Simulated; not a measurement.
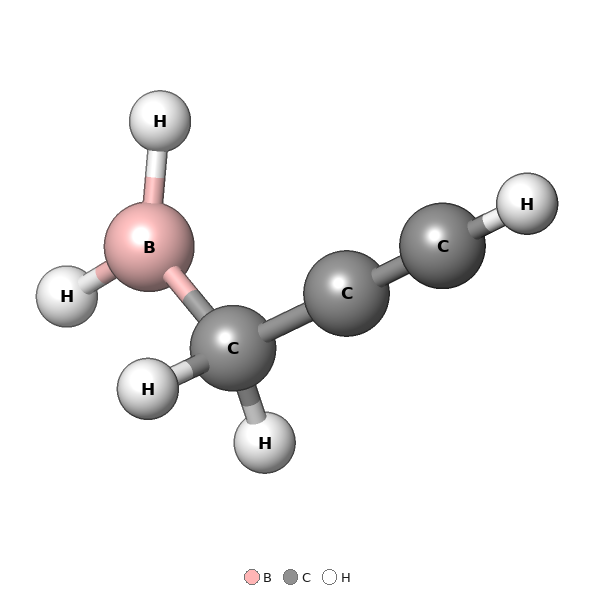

(Drawn from a calculation with the program.)

Rendered structure (ball-and-stick style). Every bond is drawn as one stick, whatever its order.

### Which formula does it have?

C3H5B, 9 atoms: 3 carbon, 5 hydrogen and 1 boron.

### How many bonds of each kind are drawn?

3 C–H, 2 C–C, 2 B–H, 1 C–B. Sticks follow a distance rule.

Time and hardware: the run behind this (9 atoms in its input) took 27 s on 2 threads of Intel Xeon Platinum 8259CL. The host was shared with other jobs. The program was a development build.
